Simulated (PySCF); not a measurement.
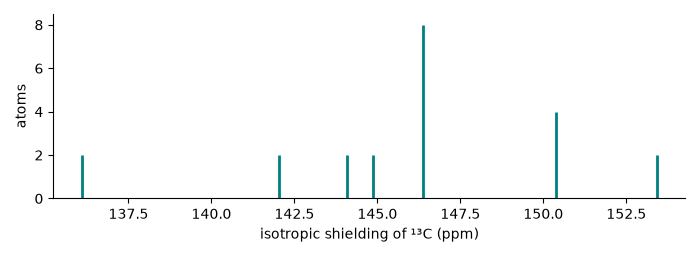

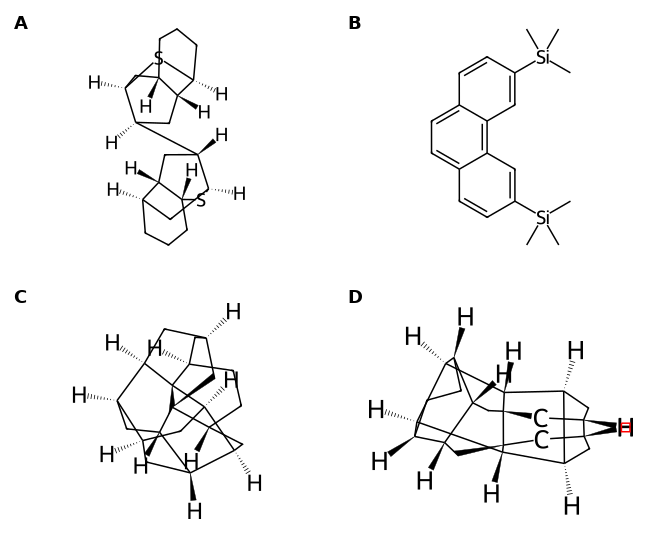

The sticks are computed shieldings of one of the molecules, for one fixed geometry (GFN2-xTB) without averaging over rotations. Low shielding means a high chemical shift. Method: GIAO KT3/pcSseg-1 NMR shielding, non-relativistic, gas phase (PySCF 2.14.0).

**Match the spectrum to a structure.**

D, `C1C[C@H]2[C@@H]3C[C@@]45C[C@@H]6C[C@H]7[C@H]8C[C@@H]6C[C@@]46C[C@@H]3[C@@H]1[C@@H]([C@@H]2[C@H]75)[C@@H]86`. Its 22 C atoms give lines at 136.1 (2 atoms), 142.0 (2 atoms), 144.1 (2 atoms), 144.9 (2 atoms), 146.4 (8 atoms), 150.4 (4 atoms), 153.4 (2 atoms) ppm.

The geometry is semi-empirical. Around Si such bond lengths and angles can be off by a tenth of an ångström or more and by several degrees, and values that hang on the shape move with them.

Cost: 4 timed runs behind this (KT3/pcSseg-1 NMR shielding; inputs of 48 to 52 atoms) needed 76 to 84 s of wall time each, on 1 to 2 threads of Arm Neoverse N1 or Arm Neoverse V1. The hosts were shared with other jobs, which can slow a run.
